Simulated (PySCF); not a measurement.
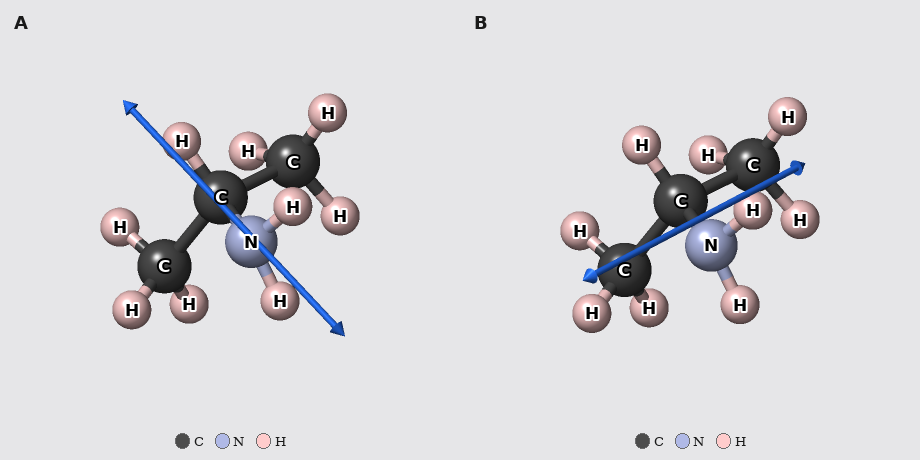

The double arrows show the directions of two transition dipoles from the ground state (lengths mean nothing). Geometry: a frame of a GFN2-xTB molecular-dynamics simulation, not a minimum. Properties computed with TDDFT PBE0/def2-SVPD, vertical, gas phase, core orbitals frozen in the response (PySCF 2.14.0).

> One belongs to singlet state 1 and one to singlet state 2. Which is which?

A: state 2, 6.86 eV (181 nm), oscillator strength 0.025, mainly HOMO → LUMO+2 (weight 0.84).
B: state 1, 5.89 eV (210 nm), oscillator strength 0.032, mainly HOMO → LUMO (weight 0.94).

The TDDFT PBE0/def2-SVPD run behind this (13 atoms in its input) needed 27 s (wall time) on one thread (processor not recorded).
